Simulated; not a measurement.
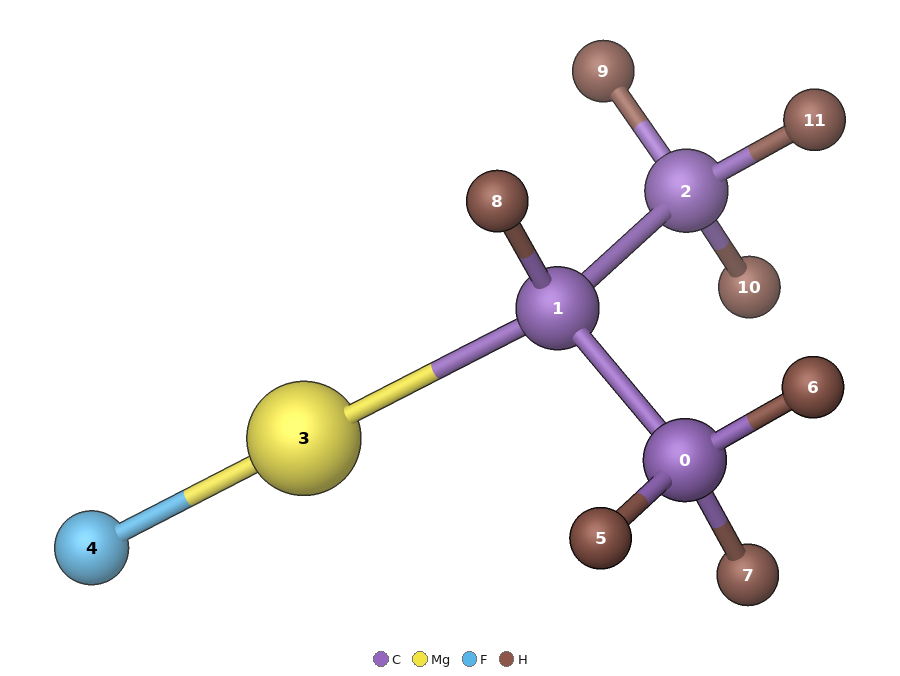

The structure as it stands in the input. Atoms are numbered from 0, in the order of the input.

Input:

```yaml
crystal:
  periodic: [false, false, false]
  atoms:
    - {symbol: C, position_ang: [-1.099627, -0.663174, 0.557151]}
    - {symbol: C, position_ang: [0.116114, 0.234291, 0.334511]}
    - {symbol: C, position_ang: [1.261092, -0.559035, -0.291806]}
    - {symbol: Mg, position_ang: [-0.348671, 1.984453, -0.736128]}
    - {symbol: F, position_ang: [-0.741021, 3.449182, -1.631957]}
    - {symbol: H, position_ang: [-1.911234, -0.153675, 1.085493]}
    - {symbol: H, position_ang: [-0.836998, -1.549993, 1.152437]}
    - {symbol: H, position_ang: [-1.512814, -1.036969, -0.386038]}
    - {symbol: H, position_ang: [0.454731, 0.585323, 1.319199]}
    - {symbol: H, position_ang: [2.180680, 0.026654, -0.385176]}
    - {symbol: H, position_ang: [1.008309, -0.925173, -1.292844]}
    - {symbol: H, position_ang: [1.506437, -1.446982, 0.309157]}
basis:
  gaussian: {orbitals: "6-31G*"}
hamiltonian: {xc: {name: BLYP}}
md: {timestep: 1 fs, n_steps: 50, ensemble: nve, temperature: 300, initial_velocities: maxwell_boltzmann, seed: 723}
```

It was started with:

```sh
dft run in.yaml --threads 4 --pin off --events-out ev --progress --plain --max-ram 10444MiB
```

Result (its end):

```
mean field -11385.04002218 eV, -418.3925037578 hartree, gradient 1.7e-5 eV, S^2 0.000000; 0 other end points of the search recorded, 0 dependent functions left out
the calculation of the forces begins
reference -11385.04041663 eV, -418.3925182535 hartree; 23, 23 occupied and 70, 70 virtual orbitals, 1147 factors
1147 factors; their error is unknown
mean field -11385.04002218 eV, -418.3925037578 hartree, gradient 1.7e-5 eV, S^2 0.000000; 1 other end points of the search recorded, 0 dependent functions left out
the calculation of the forces begins
reference -11385.04041663 eV, -418.3925182535 hartree; 23, 23 occupied and 70, 70 virtual orbitals, 1147 factors
md step    50: t =    50.00 fs  T =   118.0 K  F+E_penalty+E_count = -11385.04002218 eV  E_kin = 0.152477 eV  conserved = -11384.88754483 eV  (52 SCF iters)
Total energy: -11385.04041663 eV, -418.3925182535 hartree
Atom 0 at    -1.097017    -0.616708     0.591589 Å, force    -1.659395    -0.681179     0.571636 eV/Å
Atom 1 at     0.148463     0.178315     0.283698 Å, force     0.740000     0.741073    -0.921737 eV/Å
Atom 2 at     1.336073    -0.715859    -0.143357 Å, force     0.668895     0.044596    -0.117137 eV/Å
Atom 3 at    -0.333369     1.954099    -0.976949 Å, force     0.035158    -0.114145     0.219466 eV/Å
Atom 4 at    -0.836993     3.600334    -1.445380 Å, force     0.109623    -0.351845     0.019829 eV/Å
Atom 5 at    -1.935933     0.100156     0.807766 Å, force     0.244236    -0.613250     0.350852 eV/Å
Atom 6 at    -0.969017    -1.343858     1.448312 Å, force     0.012000     0.683965    -0.008170 eV/Å
Atom 7 at    -1.533799    -1.317928    -0.168525 Å, force     0.626938     0.641912    -0.337500 eV/Å
Atom 8 at     0.423809     0.786396     1.184433 Å, force    -0.030976    -0.436719    -0.159144 eV/Å
Atom 9 at     2.309525    -0.176180    -0.251445 Å, force    -0.403324     0.093377     0.186120 eV/Å
Atom 10 at     1.198574    -1.193340    -1.152869 Å, force    -0.197939    -0.040909     0.764862 eV/Å
Atom 11 at     1.525830    -1.491049     0.650963 Å, force    -0.145217     0.033125    -0.569076 eV/Å
Dipole moment:     0.143759    -0.405627     0.012711 e Å
```

Self-consistency was reached.

A run of the calculation behind this (12 atoms in its input) took 60 s on 4 threads of Arm Neoverse V1. The host was shared with other jobs. The program was a development build.
